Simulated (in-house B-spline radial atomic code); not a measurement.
System: Fl⁹⁶⁺ in [Ne] 3s2 3p6. All runs are linear response, scalar-relativistic (spin-free X2C), without spin-orbit coupling, computed with an in-house B-spline radial code. Wanted, and plotted below: the lowest ¹P (full response) and ³P (Tamm-Dancoff) excitations, 3p→3d, by B3LYP, BHandHLYP, LC-wPBE, PBE, TDHF and wB97X.

The ¹P energy runs from 1758 eV (TDHF) to 1764 eV (LC-wPBE), the ³P energy from 1602 eV (TDHF) to 1609 eV (LC-wPBE). The gap between the two (full singlet less Tamm-Dancoff triplet) is smallest for wB97X (154.9 eV) and largest for TDHF (155.8 eV). Spin-orbit splitting, absent here, is large and would split and mix these terms.

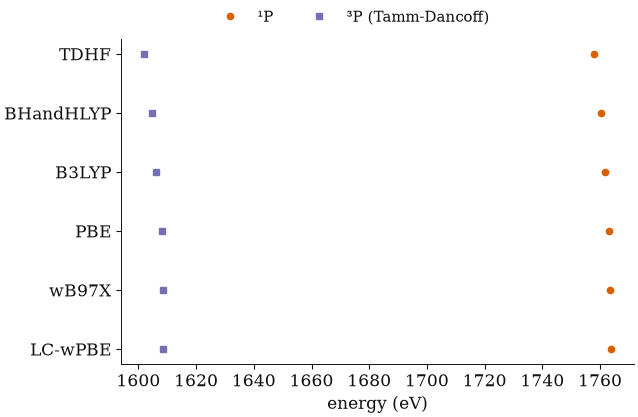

Run times: 6 timed runs behind this needed 0.2 to 0.4 s of wall time each (median 0.3 s), on one thread of AMD EPYC 9R45 (Zen 5). The hosts were shared, so the times are rough.
